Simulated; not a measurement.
# Mc: atomic calculation

- system: the neutral moscovium atom in the configuration [Rn] 5f14 6d10 7s2 7p3 (high spin).
- method: scalar-relativistic Kohn-Sham, r2SCAN, spin-polarised, spherical densities, finite nucleus (the in-house radial solver)

## The input
```
Z 115
configuration [Rn] 5f14 6d10 7s2 7p3
relativity scalar-relativistic
functional r2scan,r2scan
spin polarised
nucleus finite rms 6.1036 fm
c 137.035999084
```

Energies in input and log are in hartree, lengths in bohr (the nuclear radius in fm).

## The program's output
```
1s      1   1.0000       -7609.17508764
2s      1   1.0000       -1572.31260931
2p      1   3.0000       -1156.86228629
3s      1   1.0000        -425.17690949
3p      1   3.0000        -314.58448471
3d      1   5.0000        -251.10676257
4s      1   1.0000        -123.66958549
4p      1   3.0000         -87.88608808
4d      1   5.0000         -63.67033843
4f      1   7.0000         -41.73787006
5s      1   1.0000         -33.14230572
5p      1   3.0000         -21.23985338
5d      1   5.0000         -12.30547227
5f      1   7.0000          -4.16576178
6s      1   1.0000          -6.55997575
6p      1   3.0000          -3.21590921
6d      1   5.0000          -0.81733183
7s      1   1.0000          -0.71568673
7p      1   3.0000          -0.18878848
1s      2   1.0000       -7609.17371223
2s      2   1.0000       -1572.31255497
2p      2   3.0000       -1156.86182996
3s      2   1.0000        -425.17646561
3p      2   3.0000        -314.58407728
3d      2   5.0000        -251.10642351
4s      2   1.0000        -123.66884470
4p      2   3.0000         -87.88540725
4d      2   5.0000         -63.66960498
4f      2   7.0000         -41.73715099
5s      2   1.0000         -33.14018994
5p      2   3.0000         -21.23831945
5d      2   5.0000         -12.30369855
5f      2   7.0000          -4.16319058
6s      2   1.0000          -6.55479531
6p      2   3.0000          -3.21467283
6d      2   5.0000          -0.80687639
7s      2   1.0000          -0.66065495
7p      2   0.0000          -0.08476581
Etot -50433.269515638865
Ekin 68448.97260178572
Encl -135919.95026614785
Eh 17755.380658579277
Exc -717.6725098560132
err 1.2484170195728905e-06
it 11
```

## Orbitals

| orbital | occupation | energy (eV) | ⟨r⟩ (bohr) | outer maximum (bohr) |
| --- | --- | --- | --- | --- |
| 1s up | 1 | −207056.2 | 0.009298 | 0.00487 |
| 1s down | 1 | −207056.2 | 0.009298 | 0.00487 |
| 2s up | 1 | −42784.8 | 0.03909 | 0.0325 |
| 2s down | 1 | −42784.8 | 0.03909 | 0.0325 |
| 2p up | 3 | −31479.8 | 0.04012 | 0.0307 |
| 2p down | 3 | −31479.8 | 0.04012 | 0.0307 |
| 3s up | 1 | −11569.7 | 0.1025 | 0.0945 |
| 3s down | 1 | −11569.6 | 0.1025 | 0.0945 |
| 3p up | 3 | −8560.3 | 0.1131 | 0.104 |
| 3p down | 3 | −8560.3 | 0.1131 | 0.104 |
| 3d up | 5 | −6833.0 | 0.1048 | 0.0867 |
| 3d down | 5 | −6833.0 | 0.1048 | 0.0867 |
| 4s up | 1 | −3365.2 | 0.2185 | 0.210 |
| 4s down | 1 | −3365.2 | 0.2185 | 0.210 |
| 4p up | 3 | −2391.5 | 0.2475 | 0.237 |
| 4p down | 3 | −2391.5 | 0.2475 | 0.237 |
| 4d up | 5 | −1732.6 | 0.2561 | 0.240 |
| 4d down | 5 | −1732.5 | 0.2561 | 0.240 |
| 4f up | 7 | −1135.7 | 0.2425 | 0.203 |
| 4f down | 7 | −1135.7 | 0.2425 | 0.203 |
| 5s up | 1 | −901.848 | 0.4306 | 0.418 |
| 5s down | 1 | −901.791 | 0.4306 | 0.418 |
| 5p up | 3 | −577.966 | 0.5009 | 0.482 |
| 5p down | 3 | −577.924 | 0.5009 | 0.482 |
| 5d up | 5 | −334.849 | 0.5624 | 0.529 |
| 5d down | 5 | −334.801 | 0.5623 | 0.529 |
| 6s up | 1 | −178.506 | 0.8646 | 0.819 |
| 6s down | 1 | −178.365 | 0.8649 | 0.819 |
| 5f up | 7 | −113.356 | 0.6557 | 0.576 |
| 5f down | 7 | −113.286 | 0.6556 | 0.576 |
| 6p up | 3 | −87.509 | 1.080 | 0.995 |
| 6p down | 3 | −87.476 | 1.080 | 0.996 |
| 6d up | 5 | −22.241 | 1.481 | 1.25 |
| 6d down | 5 | −21.956 | 1.456 | 1.25 |
| 7s up | 1 | −19.475 | 2.095 | 1.83 |
| 7s down | 1 | −17.977 | 2.015 | 1.79 |
| 7p up | 3 | −5.137 | 3.201 | 2.65 |

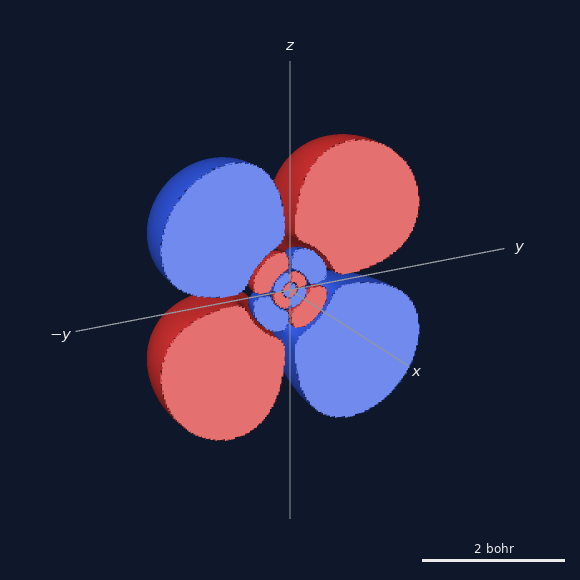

*One occupied orbital of down spin is shown. The surface of constant |ψ| that holds about 90 % of the electron is drawn, red where ψ is positive and blue where it is negative, with the half in front of the yz plane cut away and the cut face painted. The radial function comes from the spherical calculation and is multiplied by a real spherical harmonic; the overall sign is chosen so that the largest lobe of P(r) is positive; at the scalar-relativistic level it is the large component.*

It is 6d(yz) of down spin. It has the nodal planes xy and xz and 3 radial nodes, at r = 0.114, 0.289 and 0.669 bohr. The outermost maximum of P² lies at 1.25 bohr, ⟨r⟩ = 1.46 bohr, 90 % of the charge lies within 2.14 bohr, and the eigenvalue is −22.0 eV, with 5 electrons in the shell for this spin.

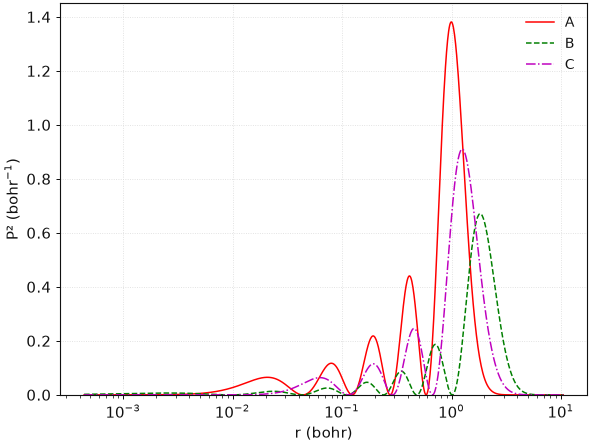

*The radial probability densities P² of 6p up, 6d up and 7s up.*

A is 6p up; B is 7s up; C is 6d up. 6p up: outer maximum at 0.995 bohr, ⟨r⟩ = 1.08 bohr, 4 nodes, eigenvalue −87.5 eV; 6d up: outer maximum at 1.25 bohr, ⟨r⟩ = 1.48 bohr, 3 nodes, eigenvalue −22.2 eV; 7s up: outer maximum at 1.83 bohr, ⟨r⟩ = 2.09 bohr, 6 nodes, eigenvalue −19.5 eV.

## Key numbers

| quantity | value |
| --- | --- |
| outcome | converged |
| total energy | −50433.2695 hartree |
| kinetic energy | 68448.9726 hartree |
| electron–nucleus energy | −135919.9503 hartree |
| Hartree energy | 17755.3807 hartree |
| exchange–correlation energy | −717.672510 hartree |
| radius at density 0.001 e/bohr³ | 4.87 bohr |
| SCF iterations | 11 |
| hardware | 1 CPU thread, shared host |
| wall time | 3.9 s |
